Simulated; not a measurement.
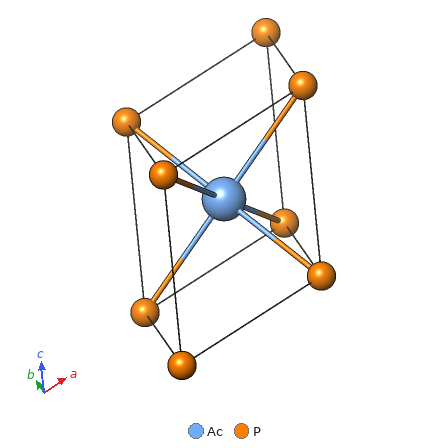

System: a slab cut from AcP (slab content Ac₄P₄), space group Fm-3m (No. 225) (cell built by us, not taken from a database). The picture shows the bulk cell.

Structure:
```
CELL_PARAMETERS angstrom
0.00000 3.14775 3.14775
3.14775 0.00000 3.14775
3.14775 3.14775 0.00000
ATOMIC_POSITIONS crystal
Ac 0.50000 0.50000 0.50000
P 0.00000 0.00000 0.00000
```

Input of one of the runs behind the figure:
```
crystal:
  lattice:
    - [4.4515879964, 0.0, 0.0]
    - [0.0, 4.4515879964, 0.0]
    - [0.0, 0.0, 24.4432441779]
  atoms:
    - { symbol: Ac, position: [0.0, 0.0, 0.3068332479] }
    - { symbol: P, position: [0.5, 0.5, 0.3068332479] }
    - { symbol: Ac, position: [0.5, 0.5, 0.4356110826] }
    - { symbol: P, position: [0.0, 0.0, 0.4356110826] }
    - { symbol: Ac, position: [0.0, 0.0, 0.5643889174] }
    - { symbol: P, position: [0.5, 0.5, 0.5643889174] }
    - { symbol: Ac, position: [0.5, 0.5, 0.6931667521] }
    - { symbol: P, position: [0.0, 0.0, 0.6931667521] }
basis:
  ecutwfc: 600
  ecutrho_ratio: 5
kpoints:
  mp_grid: { grid: [8, 8, 1] }
hamiltonian:
  xc: pbe
scf:
  occupations: { method: gaussian, width: 0.05 }
output:
  forces: true
  eigenvalues: true
  write_density: true
  write_potential: true
  elf: true
  volumetric_format: npy
relax:
  adjacent_minimum: "off"
  f_tol: 0.02
  max_steps: 60
efield:
  axis: 3
  dipole_correction: true
  ramp_width: 0.04
```

Launched with:
```bash
dft run input.yaml --threads 2 --pin off --max-ram 4096MiB --backend cpu --events-out ev --progress --plain --runs-dir out
```

Computed with an electronic-structure code: spacing and rumpling of the atomic planes of a slab cut from the relaxed bulk cell along the Miller plane (conventional indices), bottom to top, after all atoms relax, plane waves with PAW datasets, Γ-centred k mesh. Level: PBE, no spin polarisation.

- space group in which the indices count: 225
- Miller index h: 1
- Miller index k: 0
- Miller index l: 0
- top plane: AcP
- bottom plane: AcP
- planes: 4
- surface cell: (1, 1)
- slab thickness as cut: 9.44 Å
- vacuum: 15 Å
- surface area: 19.82 Å²
- surface a: 4.452 Å
- surface b: 4.452 Å
- surface angle: 90 °
- slab atoms: 8
- wave cutoff: 600 eV
- k mesh: 8×8×1
- occupations: Gaussian
- smearing width: 0.05 eV
- boundary: dipole corrected

Describe the result: the spacing change of each pair of planes. The cases: 1–2; 2–3; 3–4.

1–2 gives −0.088 Å, 3–4 −0.088 Å and 2–3 0.015 Å.

```csv
pair of planes,spacing change (Å),spacing to next (Å)
1–2,-0.088,3.060
2–3,0.015,3.163
3–4,-0.088,3.060
```

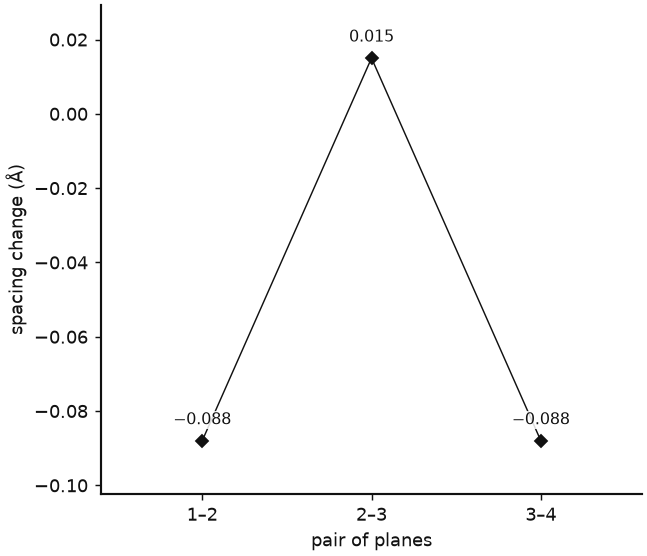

Keep in mind: a crossing between the sampled k points may be missed; f shell without a Hubbard U; no spin-orbit coupling, which matters for these elements; xc potential rough in thin density.

Wall times: PBE single point (3 runs, 2 to 8 atoms), 2.2 to 34 s each; PBE relaxation (8 atoms), 3.3 min. They ran on 2 threads of Intel Xeon Platinum 8375C (Ice Lake). Each time covers all that its run computed. The hosts were shared, and the program was a development build.
